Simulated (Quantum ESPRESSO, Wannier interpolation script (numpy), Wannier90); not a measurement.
# Berry curvature and Hall response of 2H NiF2 monolayer, part 2 of 3

Wanted: a Wannier model of 2H NiF2 monolayer with spin–orbit coupling, checked against the run, and its Hall response.

Quantum ESPRESSO and Wannier90; PBE, plane waves, spinors with spin–orbit coupling; Wannier interpolation.

So far. Step 3 (Relaxation): Over 8 geometries the lattice constant goes from 2.574 to 2.765 Å and the thickness between the outer atoms from 2.69 to 2.52 Å; the total force ends at 5.0e-4 eV/Å. Step 4 (The state with spin–orbit coupling): The run ends ferromagnetic, in the typed pattern.

## (8) Wannier90

Level of this step: PBE plane-wave DFT on spinors with spin-orbit coupling, PseudoDojo norm-conserving fully relativistic potentials; Wannier functions (Wannier90).

The subspace is chosen for smoothness across the zone with the frozen states kept; with no localisation steps the functions are the projections of the trial orbitals on that subspace.

w.win reads:

```
num_wann = 28
num_bands = 94
exclude_bands = 1-8
dis_win_max = 27.75
dis_froz_max = 0.35
dis_num_iter = 40
dis_conv_tol = 1e-7
dis_mix_ratio = 0.8
num_iter = 0
conv_tol = 1e-6
conv_window = 4
num_print_cycles = 50
guiding_centres = true
spinors = true
spn_formatted = true
write_u_matrices = true
begin projections
f=0.000000,0.000000,0.500000:s;d
f=0.333333,0.666667,0.582236:s;p
f=0.333333,0.666667,0.417764:s;p
end projections
begin unit_cell_cart
ang
 2.76530479 0.00000000 0.00000000
 -1.38265240 2.39482420 0.00000000
 0.00000000 0.00000000 15.34000000
end unit_cell_cart
begin atoms_frac
Ni 0.00000000 0.00000000 0.50000000
F 0.33333333 0.66666667 0.58223596
F 0.33333333 0.66666667 0.41776404
end atoms_frac
mp_grid = 6 6 1
begin kpoints
 0.0000000000 0.0000000000 0.0000000000
 0.0000000000 0.1666666667 0.0000000000
 0.0000000000 0.3333333333 0.0000000000
 ... (the rest of the uniform mesh)
end kpoints
```

Command:

```console
$ OMP_NUM_THREADS=1 mpirun -n 4 wannier90.x w > wannier90.out
```

The program printed:

```text
[excerpt: banners, tables of k-points and intermediate centres left out]
                                    SYSTEM
                                    ------
                              Lattice Vectors (Ang)
                    a_1     2.765305   0.000000   0.000000
                    a_2    -1.382652   2.394824   0.000000
                    a_3     0.000000   0.000000  15.340000
                   Unit Cell Volume:     101.58790  (Ang^3)
                        Reciprocal-Space Vectors (Ang^-1)
                    b_1     2.272149   1.311826  -0.000000
                    b_2     0.000000   2.623652   0.000000
                    b_3     0.000000  -0.000000   0.409595
 *----------------------------------------------------------------------------*
 |   Site       Fractional Coordinate          Cartesian Coordinate (Ang)     |
 +----------------------------------------------------------------------------+
 | ni   1   0.00000   0.00000   0.50000   |    0.00000   0.00000   7.67000    |
 | f    1   0.33333   0.66667   0.58224   |   -0.00000   1.59655   8.93150    |
 | f    2   0.33333   0.66667   0.41776   |   -0.00000   1.59655   6.40850    |
 *----------------------------------------------------------------------------*
                                ------------
[... cut ...]
  WF centre and spread   10  (  0.000000, -0.026114,  7.670000 )     0.49339693
  WF centre and spread   11  (  0.000000,  0.019505,  7.670000 )     0.46205748
  WF centre and spread   12  (  0.000000,  0.026116,  7.670000 )     0.49339550
  WF centre and spread   13  ( -0.000012,  1.596556,  8.913224 )     0.41690171
  WF centre and spread   14  ( -0.000012,  1.596557,  8.913939 )     0.41672213
  WF centre and spread   15  ( -0.000000,  1.596550,  8.891598 )     0.56167948
  WF centre and spread   16  ( -0.000000,  1.596550,  8.890682 )     0.57470932
  WF centre and spread   17  (  0.000011,  1.597399,  8.897984 )     0.54190270
  WF centre and spread   18  (  0.000011,  1.597727,  8.898574 )     0.54720749
  WF centre and spread   19  ( -0.000000,  1.595680,  8.897984 )     0.54190217
  WF centre and spread   20  ( -0.000000,  1.595348,  8.898574 )     0.54720691
  WF centre and spread   21  ( -0.000012,  1.596556,  6.426776 )     0.41690171
  WF centre and spread   22  ( -0.000012,  1.596557,  6.426061 )     0.41672213
  WF centre and spread   23  ( -0.000000,  1.596550,  6.448402 )     0.56167948
  WF centre and spread   24  ( -0.000000,  1.596550,  6.449318 )     0.57470932
  WF centre and spread   25  (  0.000011,  1.597399,  6.442016 )     0.54190270
  WF centre and spread   26  (  0.000011,  1.597727,  6.441426 )     0.54720749
  WF centre and spread   27  ( -0.000000,  1.595680,  6.442016 )     0.54190217
  WF centre and spread   28  ( -0.000000,  1.595348,  6.441426 )     0.54720691
  Sum of centres and spreads ( -0.000025, 25.544721,214.760000 )    16.16965921
         Spreads (Ang^2)       Omega I      =    12.297526834
        ================       Omega D      =     0.004098447
                               Omega OD     =     3.868033868
    Final Spread (Ang^2)       Omega Total  =    16.169659149
 Writing checkpoint file w.chk... done
 *---------------------------------------------------------------------------*
 |                               PLOTTING                                    |
 *---------------------------------------------------------------------------*
 *===========================================================================*
 *===========================================================================*
 All done: wannier90 exiting
```

On 4 MPI ranks of Intel Xeon Platinum 8488C (Sapphire Rapids), shared host.

Wannier90's subspace iteration was stopped at its cap, which is common practice; the check of the interpolation is the first test of the model.

Read from the output:

- gauge-invariant spread: 12.30 Å²
- diagonal spread: 0.004098 Å²
- off-diagonal spread: 3.868 Å²
- total spread: 16.17 Å²

## (9) Check of the interpolation

Before any sum the model is held against the path.

w.win reads:

```
(the same file with)
geninterp = true
```

Command:

```console
$ OMP_NUM_THREADS=1 postw90.x w > geninterp.out
```

The program printed:

```text
[excerpt: banners, tables of k-points and intermediate centres left out]
                                    SYSTEM
                                    ------
                              Lattice Vectors (Ang)
                    a_1     2.765305   0.000000   0.000000
                    a_2    -1.382652   2.394824   0.000000
                    a_3     0.000000   0.000000  15.340000
                   Unit Cell Volume:     101.58790  (Ang^3)
                        Reciprocal-Space Vectors (Ang^-1)
                    b_1     2.272149   1.311826  -0.000000
                    b_2     0.000000   2.623652   0.000000
                    b_3     0.000000  -0.000000   0.409595
 *----------------------------------------------------------------------------*
 |   Site       Fractional Coordinate          Cartesian Coordinate (Ang)     |
 +----------------------------------------------------------------------------+
 | ni   1   0.00000   0.00000   0.50000   |    0.00000   0.00000   7.67000    |
 | f    1   0.33333   0.66667   0.58224   |   -0.00000   1.59655   8.93150    |
 | f    2   0.33333   0.66667   0.41776   |   -0.00000   1.59655   6.40850    |
 *----------------------------------------------------------------------------*
 *-------------------------------- POSTW90 -----------------------------------*
 |  Number of Wannier Functions               :                28             |
 |  Number of electrons per state             :                 1             |
 |  Scissor shift applied to conduction bands :             0.000             |
 |  Number of valence bands                   :       not defined             |
 |  Fermi energy (eV)                         :             0.000             |
 |  Output verbosity (1=low, 5=high)          :                 1             |
[... cut ...]
 *----------------------------------------------------------------------------*
 *----------------------------------------------------------------------------*
 *------------------------Generic Band Interpolation--------------------------*
 |  Compute Properties at given k-points      :                 T             |
 |  Calculate band gradients                  :                 F             |
 |  Write data into a single file             :                 T             |
 *----------------------------------------------------------------------------*
 *---------------------------------- K-MESH ----------------------------------*
 +----------------------------------------------------------------------------+
 |                    Distance to Nearest-Neighbour Shells                    |
 |                    ------------------------------------                    |
 |          Shell             Distance (Ang^-1)          Multiplicity         |
 |          -----             -----------------          ------------         |
 +----------------------------------------------------------------------------+
 | The b-vectors are chosen automatically                                     |
 | The following shells are used:                       1,  2                 |
 +----------------------------------------------------------------------------+
 |                        Shell   # Nearest-Neighbours                        |
 |                        -----   --------------------                        |
 |                          1               2                                 |
 |                          2               6                                 |
 +----------------------------------------------------------------------------+
 | Completeness relation is fully satisfied [Eq. (B1), PRB 56, 12847 (1997)]  |
 +----------------------------------------------------------------------------+
 |                  b_k Vectors (Ang^-1) and Weights (Ang^2)                  |
 |                  ----------------------------------------                  |
 |            No.         b_k(x)      b_k(y)      b_k(z)        w_b           |
 |            ---        --------------------------------     --------        |
 +----------------------------------------------------------------------------+
 |                           b_k Directions (Ang^-1)                          |
 |                           -----------------------                          |
 |            No.           x           y           z                         |
 |            ---        --------------------------------                     |
 +----------------------------------------------------------------------------+
 Reading restart information from file w.chk :
 written on   at 02:55:23 ... done
 *---------------------------------------------------------------------------*
 |                      Generic Band Interpolation routines                  |
 *---------------------------------------------------------------------------*
 |                                All done.                                  |
 *---------------------------------------------------------------------------*
 *===========================================================================*
 *===========================================================================*
 All done: postw90 exiting
```

Wannier model against the run's bands. Electronic bands along the path, in eV, zero at the Fermi level; # counts the bands kept:

```csv
point,#15,#16,#17,#18,#19,#20,#21,#22
Γ,-1.52,-1.40,-0.50,-0.37,0.03,0.12,2.52,2.78
M,-1.70,-1.55,-0.63,-0.26,0.36,0.63,9.06,9.52
K,-1.46,-1.35,-1.24,0.15,0.34,0.71,9.77,10.26
Γ,-1.52,-1.40,-0.50,-0.37,0.03,0.12,2.52,2.78
```

The same for DFT:

```csv
point,#15,#16,#17,#18,#19,#20,#21,#22
Γ,-1.52,-1.40,-0.50,-0.37,0.03,0.12,2.52,2.78
M,-1.70,-1.55,-0.63,-0.26,0.36,0.63,7.10,7.31
K,-1.46,-1.35,-1.24,0.15,0.34,0.71,7.95,8.21
Γ,-1.52,-1.40,-0.50,-0.37,0.03,0.12,2.52,2.78
```

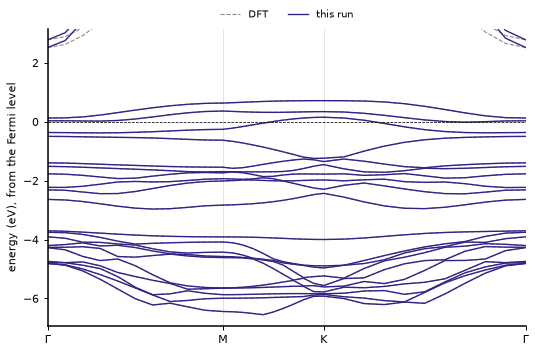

Electronic bands along the path; dashed: DFT.

This step gave:

| Property | Result |
| --- | --- |
| miss along the path near the Fermi energy, r.m.s. | 7.00e-4 eV |
| miss along the path near the Fermi energy, largest | 0.0023 eV |

## (10) Hall conductivity by postw90

postw90 sums the same curvature point by point at zero temperature, here on a coarse mesh as a check of size and sign.

w.win reads:

```
(the same file with)
berry = true
berry_task = ahc
berry_kmesh = 66 66 1
berry_curv_adpt_kmesh = 3
berry_curv_adpt_kmesh_thresh = 50
fermi_energy_min = -3.6542
fermi_energy_max = -1.6542
fermi_energy_step = 0.1
```

Command:

```console
$ OMP_NUM_THREADS=1 mpirun -n 4 postw90.x w > ahc.out
```

The program printed:

```text
[excerpt: banners, tables of k-points and intermediate centres left out]
                                    SYSTEM
                                    ------
                              Lattice Vectors (Ang)
                    a_1     2.765305   0.000000   0.000000
                    a_2    -1.382652   2.394824   0.000000
                    a_3     0.000000   0.000000  15.340000
                   Unit Cell Volume:     101.58790  (Ang^3)
                        Reciprocal-Space Vectors (Ang^-1)
                    b_1     2.272149   1.311826  -0.000000
                    b_2     0.000000   2.623652   0.000000
                    b_3     0.000000  -0.000000   0.409595
 *----------------------------------------------------------------------------*
 |   Site       Fractional Coordinate          Cartesian Coordinate (Ang)     |
 +----------------------------------------------------------------------------+
 | ni   1   0.00000   0.00000   0.50000   |    0.00000   0.00000   7.67000    |
 | f    1   0.33333   0.66667   0.58224   |   -0.00000   1.59655   8.93150    |
 | f    2   0.33333   0.66667   0.41776   |   -0.00000   1.59655   6.40850    |
 *----------------------------------------------------------------------------*
 *-------------------------------- POSTW90 -----------------------------------*
 |  Number of Wannier Functions               :                28             |
 |  Number of electrons per state             :                 1             |
 |  Scissor shift applied to conduction bands :             0.000             |
 |  Number of valence bands                   :       not defined             |
 |  Fermi energy     :      21 steps from   -3.654 to   -1.654 eV             |
 |  Output verbosity (1=low, 5=high)          :                 1             |
[... cut ...]
 ==========    -0.0000     0.0000    14.9969
 Fermi energy (ev):   -2.6542
  Points triggering refinement:    0( 0.00%)
 AHC (S/cm)       x          y          z
 ==========    -0.0000     0.0000     7.7626
 Fermi energy (ev):   -2.5542
  Points triggering refinement:    0( 0.00%)
 AHC (S/cm)       x          y          z
 ==========    -0.0000    -0.0000   229.4122
 Fermi energy (ev):   -2.4542
  Points triggering refinement:    0( 0.00%)
 AHC (S/cm)       x          y          z
 ==========     0.0000    -0.0000    92.4017
 Fermi energy (ev):   -2.3542
  Points triggering refinement:    0( 0.00%)
 AHC (S/cm)       x          y          z
 ==========    -0.0000     0.0000    57.5553
 Fermi energy (ev):   -2.2542
  Points triggering refinement:    0( 0.00%)
 AHC (S/cm)       x          y          z
 ==========    -0.0000     0.0000    12.9535
 Fermi energy (ev):   -2.1542
  Points triggering refinement:    0( 0.00%)
 AHC (S/cm)       x          y          z
 ==========    -0.0000    -0.0000    -7.8432
 Fermi energy (ev):   -2.0542
  Points triggering refinement:    0( 0.00%)
 AHC (S/cm)       x          y          z
 ==========    -0.0000    -0.0000   -12.9048
 Fermi energy (ev):   -1.9542
  Points triggering refinement:    0( 0.00%)
 AHC (S/cm)       x          y          z
 ==========     0.0000     0.0000     2.0027
 Fermi energy (ev):   -1.8542
  Points triggering refinement:    0( 0.00%)
 AHC (S/cm)       x          y          z
 ==========     0.0000     0.0000    -0.0000
 Fermi energy (ev):   -1.7542
  Points triggering refinement:    0( 0.00%)
 AHC (S/cm)       x          y          z
 ==========     0.0000     0.0000    -0.0000
 Fermi energy (ev):   -1.6542
  Points triggering refinement:    0( 0.00%)
 AHC (S/cm)       x          y          z
 ==========     0.0000     0.0000    -0.0000
 *===========================================================================*
 *===========================================================================*
 All done: postw90 exiting
```

Hardware: 4 MPI ranks.

T = 0 K, mesh [66, 66, 1]. Anomalous Hall conductivity, xy against shift of the Fermi energy, zero at the Fermi energy typed for the model:

| shift of the Fermi energy (eV) | anomalous Hall conductivity, xy (e²/h) |
| --- | --- |
| -1.000 | -0.095 |
| -0.900 | -0.062 |
| -0.800 | -0.04 |
| -0.700 | -0.032 |
| -0.600 | -0.126 |
| -0.500 | -0.999 |
| -0.400 | -1 |
| -0.300 | -0.085 |
| -0.200 | 0.05 |
| -0.100 | 0.059 |
| 0.000 | 0.031 |
| 0.100 | 0.908 |
| 0.200 | 0.366 |
| 0.300 | 0.228 |
| 0.400 | 0.051 |
| 0.500 | -0.031 |
| 0.600 | -0.051 |
| 0.700 | 0.008 |
| 0.800 | 0 |
| 0.900 | 0 |
| 1.000 | 0 |

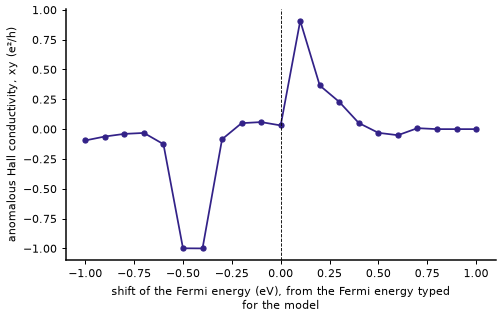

Anomalous Hall conductivity, xy against shift of the Fermi energy.

The scan is centred on the Fermi energy typed for the model. At zero temperature and on this coarse mesh it is a rough check: at zero shift it gives 0.031 against 0.118 from the script's dense sum.

(Continued in part 3 of 3.)

[Logs and program files are shortened in this print: banners, set-up blocks, solver, clock and traceback lines can be left out without a mark of their own.]

[Logs are printed without paths, hosts, clocks, repeated set-up lines and the standing remarks that a program may print on its own settings, such as how far it seeks lower states.]

[Hosts, paths, dates, database ids (printed as entryN), source tags and the programs' standing remarks are cut or masked in the printed files.]

[Where a cell is said to come from a database of computed structures, the database is the Materials Project.]

[Lattice constants of own cells that a recipe calls measured were typed without a cited source.]

[This study's Quantum ESPRESSO runs used version 7.5.]
